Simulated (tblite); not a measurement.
# Run report: C9H16O2, geometry relaxation (part 1 of 2)

- system: C9H16O2
- method: GFN2-xTB geometry optimisation, gas phase (tblite 0.8.0)

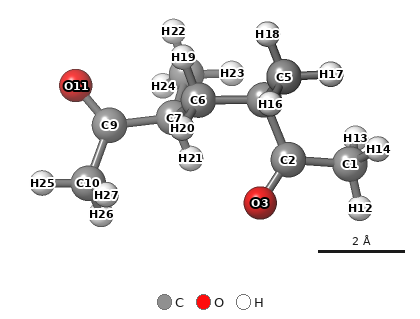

**Figure 1.** The starting structure (ball-and-stick view, seen at a tilt; atoms are numbered from 1 in the order of the input). Bond lengths as drawn: C–C 1.51 to 1.55 Å, C–H 1.09 to 1.11 Å and C–O 1.23 to 1.24 Å.

Input
```
{"job": {"xc": "GFN2-xTB", "basis": "xTB", "kind": "relax"}, "charge": 0, "multiplicity": 1}
C      2.862800     0.060000    -1.561600
C      1.746600    -0.441600    -0.676900
O      1.370100    -1.615000    -0.743500
C      1.168000     0.545800     0.336800
C      2.117000     0.640200     1.545400
C     -0.236700     0.106000     0.815600
C     -1.303000     0.092500    -0.290200
C     -1.623800     1.490000    -0.811000
C     -2.559700    -0.572600     0.267500
C     -2.676900    -2.066800     0.120000
O     -3.446300     0.075300     0.836100
H      3.084500    -0.693700    -2.316600
H      2.520300     0.974300    -2.058500
H      3.755400     0.261100    -0.973400
H      1.097700     1.528700    -0.133600
H      2.254300    -0.330800     2.032900
H      3.107000     1.001500     1.231200
H      1.730700     1.337200     2.285500
H     -0.564100     0.781900     1.627500
H     -0.161100    -0.887500     1.283000
H     -0.979400    -0.510800    -1.133800
H     -1.887300     2.175200    -0.000100
H     -0.778400     1.916600    -1.352900
H     -2.491900     1.444400    -1.500000
H     -3.620100    -2.405000     0.540400
H     -2.654400    -2.331000    -0.938600
H     -1.851100    -2.549400     0.648200
```

The first line tells a small driver script what to run in tblite; the rest is the geometry in Å.

Run on 1 CPU thread, shared host.

Run as:
```bash
OMP_NUM_THREADS=1 python <driver script> task.json out
```

The program's output
```
step      E/eV     max force
  0    -967.33132    2.304
  1    -967.35146    2.755
  2    -967.43186    0.243
  3    -967.43877    0.201
  4    -967.45356    0.346
  5    -967.45615    0.276
  6    -967.45978    0.199
  7    -967.46354    0.122
  8    -967.46499    0.120
  9    -967.46739    0.131
 10    -967.46944    0.139
 11    -967.47125    0.075
 12    -967.47216    0.062
 13    -967.47267    0.051
 14    -967.47314    0.065
 15    -967.47363    0.050
 16    -967.47404    0.042
 17    -967.47435    0.040
 18    -967.47464    0.039
 19    -967.47464    0.039
 20    -967.47479    0.029
 21    -967.47506    0.038
 22    -967.47519    0.034
 23    -967.47542    0.058
 24    -967.47569    0.052
 25    -967.47599    0.037
 26    -967.47635    0.036
 27    -967.47670    0.051
 28    -967.47706    0.083
 29    -967.47743    0.068
 30    -967.47781    0.055
 31    -967.47820    0.045
 32    -967.47853    0.048
 33    -967.47899    0.053
 34    -967.47949    0.057
 35    -967.48002    0.057
 36    -967.48062    0.060
 37    -967.48145    0.068
 38    -967.48259    0.075
 39    -967.48393    0.071
 40    -967.48508    0.057
 41    -967.48588    0.055
 42    -967.48647    0.051
 43    -967.48697    0.060
 44    -967.48739    0.073
 45    -967.48790    0.057
 46    -967.48863    0.048
 47    -967.48928    0.071
 48    -967.49054    0.114
 49    -967.49177    0.106
 50    -967.49283    0.080
 51    -967.49336    0.076
 52    -967.49420    0.055
 53    -967.49490    0.041
 54    -967.49592    0.036
 55    -967.49624    0.037
 56    -967.49668    0.030
 57    -967.49692    0.027
 58    -967.49715    0.024
 59    -967.49731    0.031
 60    -967.49747    0.029
 61    -967.49762    0.029
 62    -967.49779    0.027
 63    -967.49795    0.025
 64    -967.49812    0.026
 65    -967.49828    0.022
 66    -967.49843    0.025
 67    -967.49858    0.028
 68    -967.49874    0.028
 69    -967.49892    0.037
 70    -967.49915    0.041
 71    -967.49945    0.047
 72    -967.49980    0.050
 73    -967.50016    0.041
 74    -967.50050    0.036
 75    -967.50082    0.033
 76    -967.50118    0.040
 77    -967.50153    0.039
 78    -967.50188    0.033
 79    -967.50217    0.029
 80    -967.50245    0.032
 81    -967.50272    0.034
 82    -967.50303    0.040
 83    -967.50340    0.046
 84    -967.50389    0.046
 85    -967.50427    0.046
 86    -967.50460    0.035
 87    -967.50490    0.046
 88    -967.50526    0.045
 89    -967.50581    0.065
 90    -967.50626    0.073
 91    -967.50658    0.059
 92    -967.50700    0.040
 93    -967.50742    0.030
 94    -967.50768    0.033
 95    -967.50797    0.042
 96    -967.50815    0.033
 97    -967.50830    0.041
 98    -967.50843    0.023
 99    -967.50859    0.035
100    -967.50875    0.034
101    -967.50885    0.022
102    -967.50897    0.025
103    -967.50908    0.030
104    -967.50924    0.044
105    -967.50945    0.046
106    -967.50969    0.030
107    -967.50993    0.034
108    -967.51012    0.025
109    -967.51028    0.031
110    -967.51039    0.023
111    -967.51049    0.021
112    -967.51058    0.019
113    -967.51067    0.020
114    -967.51076    0.019
115    -967.51085    0.023
116    -967.51096    0.020
117    -967.51109    0.025
118    -967.51127    0.026
119    -967.51148    0.028
120    -967.51169    0.028
121    -967.51186    0.024
122    -967.51198    0.020
123    -967.51209    0.018
124    -967.51218    0.020
125    -967.51225    0.019
126    -967.51231    0.012
127    -967.51235    0.013
128    -967.51240    0.013
129    -967.51246    0.013
130    -967.51252    0.013
131    -967.51258    0.015
132    -967.51264    0.013
133    -967.51270    0.018
134    -967.51278    0.023
135    -967.51288    0.027
136    -967.51299    0.030
137    -967.51309    0.025
138    -967.51318    0.018
139    -967.51326    0.016
140    -967.51332    0.018
141    -967.51340    0.021
142    -967.51349    0.020
143    -967.51359    0.026
144    -967.51370    0.024
145    -967.51380    0.020
146    -967.51388    0.016
147    -967.51395    0.017
148    -967.51401    0.023
149    -967.51406    0.020
150    -967.51412    0.017
151    -967.51418    0.020
152    -967.51424    0.018
153    -967.51430    0.025
154    -967.51437    0.023
155    -967.51445    0.015
156    -967.51452    0.015
157    -967.51459    0.019
158    -967.51465    0.023
159    -967.51475    0.024
160    -967.51488    0.024
161    -967.51501    0.023
162    -967.51513    0.034
163    -967.51524    0.032
164    -967.51538    0.025
165    -967.51559    0.026
166    -967.51576    0.025
167    -967.51594    0.028
168    -967.51612    0.031
169    -967.51630    0.028
170    -967.51647    0.027
171    -967.51663    0.030
172    -967.51682    0.032
173    -967.51702    0.023
174    -967.51723    0.022
175    -967.51734    0.022
176    -967.51746    0.018
177    -967.51754    0.015
178    -967.51762    0.016
179    -967.51767    0.012
180    -967.51771    0.011
181    -967.51773    0.009
182    -967.51774    0.008
183    -967.51776    0.007
184    -967.51777    0.006
185    -967.51779    0.006
186    -967.51780    0.007
187    -967.51781    0.006
188    -967.51782    0.006
189    -967.51783    0.008
190    -967.51785    0.009
191    -967.51786    0.009
192    -967.51788    0.008
193    -967.51790    0.008
194    -967.51792    0.010
195    -967.51794    0.011
196    -967.51797    0.012
197    -967.51800    0.010
198    -967.51803    0.013
199    -967.51807    0.014
200    -967.51811    0.014
201    -967.51815    0.011
202    -967.51818    0.012
203    -967.51821    0.015
204    -967.51825    0.015
205    -967.51828    0.011
206    -967.51830    0.010
207    -967.51832    0.010
208    -967.51834    0.009
209    -967.51836    0.008
210    -967.51838    0.009
211    -967.51839    0.007
212    -967.51839    0.007
213    -967.51840    0.007
214    -967.51841    0.006
215    -967.51842    0.006
216    -967.51842    0.005
217    -967.51843    0.005
218    -967.51843    0.005
219    -967.51844    0.008
220    -967.51844    0.005
221    -967.51845    0.005
222    -967.51845    0.005
223    -967.51846    0.007
224    -967.51846    0.006
225    -967.51847    0.005
226    -967.51847    0.006
227    -967.51848    0.006
228    -967.51849    0.010
229    -967.51849    0.006
230    -967.51850    0.006
231    -967.51850    0.006
232    -967.51851    0.006
233    -967.51852    0.005
234    -967.51852    0.004
235    -967.51852    0.003
```

Trajectory as extended XYZ (Å, eV, eV/Å), 12 frames, from step=0 to step=235
```
27
Properties=species:S:1:pos:R:3:forces:R:3 step=0 energy=-967.33132
C     2.8628    0.0600   -1.5616   -0.4910   0.1390  -0.1430
C     1.7466   -0.4416   -0.6769   -0.4020  -1.9770   0.2000
O     1.3701   -1.6150   -0.7435    0.4760   1.9820   0.1550
C     1.1680    0.5458    0.3368   -0.2740  -0.3550   0.0770
C     2.1170    0.6402    1.5454    0.4210  -0.0290  -0.1550
C    -0.2367    0.1060    0.8156    0.1760   0.0670   0.4560
C    -1.3030    0.0925   -0.2902   -0.3010  -0.0870   0.0290
C    -1.6238    1.4900   -0.8110   -0.4850   0.3310  -0.2200
C    -2.5597   -0.5726    0.2675   -1.6060   1.1760   1.1600
C    -2.6769   -2.0668    0.1200    0.1060   0.1420  -0.0570
O    -3.4463    0.0753    0.8361    1.6030  -1.0010  -1.0120
H     3.0845   -0.6937   -2.3166    0.0570   0.0530   0.1000
H     2.5203    0.9743   -2.0585    0.2720  -0.1060   0.1290
H     3.7554    0.2611   -0.9734   -0.0890   0.0740  -0.0460
H     1.0977    1.5287   -0.1336    0.0510   0.0270   0.0290
H     2.2543   -0.3308    2.0329   -0.1240   0.1620  -0.2050
H     3.1070    1.0015    1.2312   -0.3180  -0.1120   0.0900
H     1.7307    1.3372    2.2855   -0.0780  -0.0110  -0.0710
H    -0.5641    0.7819    1.6275    0.0780  -0.0980  -0.4030
H    -0.1611   -0.8875    1.2830    0.0760   0.1390  -0.3260
H    -0.9794   -0.5108   -1.1338    0.3040  -0.2140  -0.0590
H    -1.8873    2.1752   -0.0001    0.0190  -0.2250  -0.0810
H    -0.7784    1.9166   -1.3529   -0.1060  -0.1050   0.0220
H    -2.4919    1.4444   -1.5000    0.5260   0.0220   0.3700
H    -3.6201   -2.4050    0.5404    0.0010   0.0210   0.0670
H    -2.6544   -2.3310   -0.9386    0.1770  -0.0360   0.1460
H    -1.8511   -2.5494    0.6482   -0.0680   0.0240  -0.2560
27
Properties=species:S:1:pos:R:3:forces:R:3 step=21 energy=-967.47506
C     2.8188    0.0590   -1.5476    0.0070  -0.0020   0.0050
C     1.7246   -0.4701   -0.6552   -0.0040   0.0180  -0.0150
O     1.3547   -1.6157   -0.7007   -0.0060  -0.0340   0.0110
C     1.1495    0.5394    0.3293    0.0160  -0.0060   0.0030
C     2.1077    0.6350    1.5232    0.0040  -0.0020   0.0170
C    -0.2370    0.1052    0.8131    0.0130   0.0020   0.0150
C    -1.2963    0.0807   -0.3009   -0.0300   0.0210  -0.0100
C    -1.6194    1.4817   -0.8153   -0.0060   0.0360  -0.0110
C    -2.5577   -0.5431    0.2864    0.0080  -0.0260  -0.0030
C    -2.6612   -2.0360    0.1228    0.0040  -0.0030   0.0000
O    -3.3977    0.1114    0.8492   -0.0100   0.0130   0.0240
H     3.0826   -0.6828   -2.2968   -0.0070  -0.0060   0.0030
H     2.5077    0.9803   -2.0329   -0.0100   0.0020  -0.0070
H     3.6981    0.2752   -0.9444    0.0070   0.0120  -0.0020
H     1.0957    1.5199   -0.1493   -0.0060  -0.0010  -0.0010
H     2.2247   -0.3408    1.9893    0.0070  -0.0030   0.0050
H     3.0869    0.9941    1.2165   -0.0040   0.0020  -0.0050
H     1.7083    1.3244    2.2632   -0.0050  -0.0010   0.0050
H    -0.5732    0.7796    1.6029   -0.0040   0.0040   0.0010
H    -0.1410   -0.8957    1.2390   -0.0140  -0.0090  -0.0050
H    -0.9350   -0.5493   -1.1168    0.0070  -0.0090  -0.0120
H    -1.8936    2.1252    0.0176   -0.0050   0.0050  -0.0260
H    -0.7754    1.9188   -1.3431   -0.0030  -0.0100   0.0160
H    -2.4644    1.4396   -1.5000    0.0240   0.0000   0.0010
H    -3.5864   -2.4020    0.5606    0.0170  -0.0020   0.0100
H    -2.6291   -2.2910   -0.9340   -0.0140  -0.0010  -0.0020
H    -1.8118   -2.5167    0.6031    0.0140   0.0000  -0.0170
27
Properties=species:S:1:pos:R:3:forces:R:3 step=42 energy=-967.48647
C     2.7791    0.0392   -1.5522    0.0150   0.0140  -0.0150
C     1.7187   -0.4953   -0.6254   -0.0160   0.0010  -0.0310
O     1.3700   -1.6487   -0.6296    0.0160   0.0000  -0.0040
C     1.1476    0.5306    0.3430   -0.0170   0.0060  -0.0120
C     2.0958    0.6216    1.5438    0.0050  -0.0010   0.0100
C    -0.2479    0.1151    0.8093   -0.0060   0.0000   0.0190
C    -1.2981    0.0995   -0.3160    0.0320  -0.0200   0.0350
C    -1.6091    1.4990   -0.8397    0.0010  -0.0330   0.0110
C    -2.5385   -0.5327    0.3032   -0.0100   0.0110  -0.0170
C    -2.6213   -2.0232    0.1131   -0.0100   0.0080  -0.0090
O    -3.3560    0.1056    0.9158   -0.0030  -0.0170  -0.0220
H     3.0778   -0.7185   -2.2712   -0.0010  -0.0250   0.0160
H     2.4159    0.9196   -2.0764   -0.0210  -0.0020  -0.0180
H     3.6452    0.3357   -0.9651    0.0340   0.0010  -0.0040
H     1.1073    1.5074   -0.1428    0.0200   0.0200  -0.0060
H     2.2302   -0.3591    1.9931    0.0020  -0.0270   0.0130
H     3.0681    1.0045    1.2457    0.0220   0.0050   0.0040
H     1.6789    1.2884    2.2934   -0.0040   0.0270   0.0200
H    -0.5920    0.7898    1.5949    0.0160   0.0280   0.0070
H    -0.1669   -0.8870    1.2356   -0.0180  -0.0050   0.0080
H    -0.9410   -0.5413   -1.1273    0.0140   0.0430   0.0070
H    -1.9716    2.1276   -0.0309   -0.0130  -0.0030   0.0200
H    -0.7298    1.9598   -1.2811    0.0070   0.0070  -0.0080
H    -2.3827    1.4455   -1.6014   -0.0260   0.0010  -0.0170
H    -3.4409   -2.4425    0.6905    0.0100   0.0000   0.0010
H    -2.7786   -2.2288   -0.9444   -0.0270  -0.0250   0.0090
H    -1.6798   -2.4856    0.4016   -0.0220  -0.0130  -0.0160
27
Properties=species:S:1:pos:R:3:forces:R:3 step=64 energy=-967.49812
C     2.7501    0.0162   -1.5729   -0.0060  -0.0040   0.0060
C     1.7259   -0.5023   -0.5961    0.0010  -0.0100   0.0070
O     1.3925   -1.6600   -0.5614   -0.0050  -0.0040   0.0040
C     1.1670    0.5380    0.3652    0.0040   0.0000   0.0030
C     2.1049    0.6078    1.5787   -0.0040   0.0030  -0.0080
C    -0.2429    0.1543    0.8229    0.0050   0.0000   0.0220
C    -1.2794    0.1154   -0.3139    0.0130  -0.0020  -0.0020
C    -1.6180    1.5079   -0.8382    0.0000  -0.0060   0.0000
C    -2.5203   -0.5408    0.2799   -0.0010   0.0070   0.0060
C    -2.6031   -2.0301    0.0787    0.0030  -0.0060  -0.0050
O    -3.3572    0.0861    0.8781   -0.0050   0.0030   0.0040
H     3.0890   -0.7862   -2.2233    0.0000   0.0040   0.0090
H     2.3186    0.8148   -2.1727    0.0040  -0.0080   0.0020
H     3.6008    0.4226   -1.0298   -0.0140   0.0150  -0.0060
H     1.1551    1.5159   -0.1216    0.0060   0.0000  -0.0040
H     2.2245   -0.3791    2.0211   -0.0100   0.0110  -0.0090
H     3.0857    0.9836    1.2958   -0.0060  -0.0170  -0.0080
H     1.6872    1.2738    2.3304    0.0060  -0.0010  -0.0100
H    -0.5852    0.8607    1.5805   -0.0020   0.0210   0.0150
H    -0.1849   -0.8335    1.2845   -0.0030  -0.0230   0.0010
H    -0.8965   -0.5125   -1.1220    0.0100  -0.0010  -0.0200
H    -2.0693    2.0994   -0.0451    0.0080   0.0000  -0.0100
H    -0.7322    2.0196   -1.2060   -0.0130  -0.0010   0.0070
H    -2.3324    1.4318   -1.6553   -0.0030   0.0130   0.0050
H    -3.2803   -2.4750    0.8034   -0.0010  -0.0020  -0.0060
H    -2.9982   -2.2105   -0.9205    0.0020  -0.0090  -0.0090
H    -1.6212   -2.4915    0.1388    0.0110   0.0170   0.0060
```

Run time: the GFN2-xTB geometry optimisation behind this (27 atoms in its input) needed 1.9 s on one thread of Arm Neoverse V2. The machine was shared with other jobs.
